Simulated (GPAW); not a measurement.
# Work function of IrCl3 monolayer at several levels, part 3 of 3

Wanted: work functions and dipole of IrCl3 monolayer, with the cost of each level. Where a layer proves gapped, the work function hangs on where the smearing puts the Fermi level, and the band edges take its place.

GPAW 26.7.0; GPAW, PAW setups; layer in a repeated cell with vacuum, relaxation of atoms and in-plane cell (the session's first sound run).

So far, upper work function (eV): step 3 (the slab's potential, PBE, GPAW) 5.17; step 7 (self-consistent run: xc = "LDA") 5.42; step 8 (self-consistent run: xc = "RPBE") 5.08; step 9 (real-space grid: mode = "fd", PBE, GPAW) 5.17; step 10 (atomic orbitals: mode = "lcao", PBE, GPAW) 4.92.

### Step 11. All levels side by side

Times are for 1 thread of AMD EPYC 9B14 (Zen 4), shared host. The runs compared:

```
no.         run  upper ionisation energy (eV)     time  memory (GiB)
  1          pw                         6.151     62 s          0.34
  2  optPBE vdW                         6.403     80 s           0.7
  3      revPBE                         6.069     63 s          0.34
  4     vdW DF2                         6.595     78 s           0.7
  5         LDA                         6.337     56 s          0.33
  6        RPBE                         6.082     63 s          0.34
  7          fd                         6.151  3.9 min           1.1
  8        lcao                         5.907     33 s          0.39
```

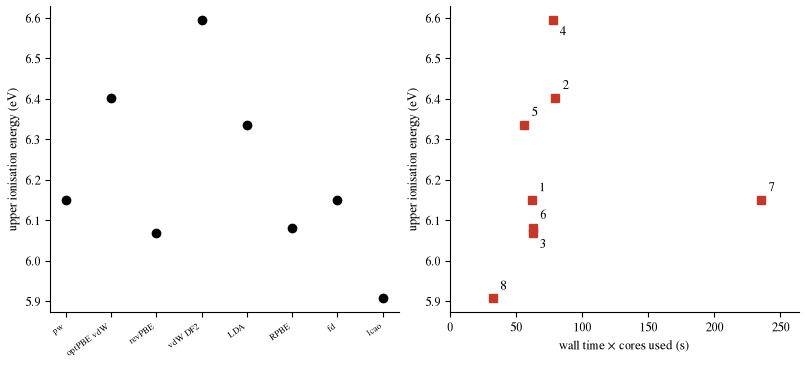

The series as plots; the last panel sets the first result against cost, with the runs numbered as in the table.

### Step 12. Side by side

Results and costs are gathered.

This step: comparison of work functions, dipole and cost (GPAW 26.7.0).

Ladder, by row:

```
      step  code  work function, upper (eV)  work function, lower (eV)  dipole (e Å)  wall time (s)  peak memory (GiB)  threads
        pw  GPAW                      5.172                      5.179      0.001265          62.16               0.34        1
optPBE-vdW  GPAW                      5.419                      5.426      0.001264          79.76                0.7        1
    revPBE  GPAW                       5.07                      5.077      0.001265          63.03               0.34        1
   vdW-DF2  GPAW                       5.59                      5.596      0.001265          77.82                0.7        1
       LDA  GPAW                      5.418                      5.424      0.001267          56.38               0.33        1
      RPBE  GPAW                      5.083                       5.09      0.001265          62.94               0.34        1
        fd  GPAW                      5.171                      5.177      0.001198          235.6               1.09        1
      lcao  GPAW                      4.924                      4.931      0.001198           32.8               0.39        1
```

### Step 13. A changed run

One more run, with changed settings.

This step: GPAW, PAW setups; slab in vacuum (GPAW 26.7.0).

run.py

```python
import json
import numpy as np
from ase import Atoms
from gpaw import GPAW, PW

slab = Atoms(
    ['Cl', 'Cl', 'Cl', 'Ir', 'Ir', 'Cl', 'Cl', 'Cl'],
    positions=[
        [3.95632, -0.00000, 7.00000],
        [-1.97816, 3.42628, 7.00000],
        [1.08452, 1.87845, 7.00000],
        [-0.00000, 3.53648, 8.29532],
        [3.06269, 1.76825, 8.29532],
        [2.16906, -0.00000, 9.59064],
        [-1.08452, 1.87845, 9.59064],
        [1.97816, 3.42628, 9.59064]],
    cell=[[6.12537, -0.0, 0.0], [-3.06268, 5.30473, 0.0], [0.0, 0.0, 16.5906]],
    pbc=[True, True, False])

slab.calc = GPAW(mode=PW(400), xc='PBE', kpts={'size': (6, 6, 1), 'gamma': True},
                 occupations={'name': 'fermi-dirac', 'width': 0.05}, nbands='160%',
                 convergence={'density': 1e-05}, maxiter=50,
                 poissonsolver={'dipolelayer': 'xy'},
                 symmetry={'tolerance': 1e-3}, txt='slab.txt')
result = {}
energy = slab.get_potential_energy()
fermi = slab.calc.get_fermi_level()
v = slab.calc.get_electrostatic_potential().mean((0, 1)) - fermi
n = slab.calc.get_pseudo_density().mean((0, 1))
L = slab.cell[2, 2]
z = np.arange(len(v)) * L / len(v)
low, high = slab.positions[:, 2].min(), slab.positions[:, 2].max()
below, above = np.interp([low - 1.0, high + 1.0], z, v)
slopes = [np.interp(x, z, np.gradient(v, z)) for x in (low - 1.0, high + 1.0)]
eps = np.array([[slab.calc.get_eigenvalues(k, s) for k in range(len(slab.calc.get_ibz_k_points()))]
                for s in range(slab.calc.get_number_of_spins())]) - fermi
top, bottom = eps[eps < 0].max(), eps[eps > 0].min()
dipole = slab.get_dipole_moment()[2]
print(f'energy {energy:.4f} eV, Fermi level {fermi:.4f} eV, dipole {dipole:.5f} e A')
print(f'potential 1.0 A off the faces, from the Fermi level: lower {below:.4f} eV, upper {above:.4f} eV')
print(f'slope of the potential there: lower {slopes[0]:.5f}, upper {slopes[1]:.5f} eV/A')
print(f'nearest levels on the mesh: {top:.4f} and {bottom:.4f} eV')
print('magnetic moment', round(slab.get_magnetic_moment(), 3))
result.update(energy=energy, fermi=fermi, dipole=dipole, below=below, above=above, slopes=slopes, edges=[top, bottom],
              z=z.tolist(), v=v.tolist(), n=n.tolist(), positions=slab.positions.tolist(),
              forces=slab.get_forces(apply_constraint=False).tolist(), moments=slab.get_magnetic_moments().tolist())
json.dump(result, open('result.json', 'w'))
```

On the command line:

```sh
$ OMP_NUM_THREADS=1 OPENBLAS_NUM_THREADS=1 python run.py
```

What it wrote:

```text
energy -33.3938 eV, Fermi level -1.8789 eV, dipole 0.00127 e A
potential 1.0 A off the faces, from the Fermi level: lower 3.7418 eV, upper 3.7353 eV
slope of the potential there: lower -4.97510, upper 4.97451 eV/A
nearest levels on the mesh: -0.9785 and 1.0077 eV
magnetic moment 0.0
```

The job ended after 61 s (1 thread of AMD EPYC 9B14 (Zen 4), shared host; peak memory 0.34 GiB).

The run finished. A setting was moved off its sound value on purpose, so it serves as a test and not as the result.

The fault put into the input: the potential probed 1 A off the face (probe = 1.0).

### Step 14. Results

| Item | Value |
| --- | --- |
| work function, upper and lower face (Fermi level placed in the gap by the smearing) | 5.172 and 5.179 eV |
| ionisation energy from the upper face (highest filled level on the mesh) | 6.15 eV |
| electron affinity from the upper face (lowest empty Kohn-Sham level on the mesh) | 4.16 eV |
| dipole along the normal | 0.00127 e Å |

With plane waves and PBE the ionisation energy from the upper face is 6.15 eV and the Kohn-Sham electron affinity 4.16 eV. The levels nearest the Fermi level on the mesh lie 1.99 eV apart, so the slab is gapped there: the smearing puts the Fermi level inside the gap, and from either face the ionisation energy is the work function plus 0.98 eV. Both are Kohn-Sham levels on the mesh, and semilocal gaps are too small, so the affinity tends to come out too large and the ionisation energy too small. Work functions of a gapped slab move with the place of the Fermi level in the gap; over the runs without a planted fault the highest filled level on the mesh lies 5.91 (lcao) to 6.59 eV (vdW-DF2) under the upper vacuum level. With elements this heavy, spin-orbit coupling can move band edges by tenths of an eV. The small printed dipole stands for a step of -7.0 meV from the lower to the upper face, and the probes find -6.6 meV; values this small are near the numerical noise of both. The layer's cell and atoms come from the relaxation; spin-orbit coupling and temperature are left out.

[Logs are printed without paths, hosts, clocks, repeated set-up lines and the standing remarks that a program may print on its own settings, such as how far it seeks lower states.]

[Hosts, paths, dates, database ids (printed as entryN), source tags and the programs' standing remarks are cut or masked in the printed files.]
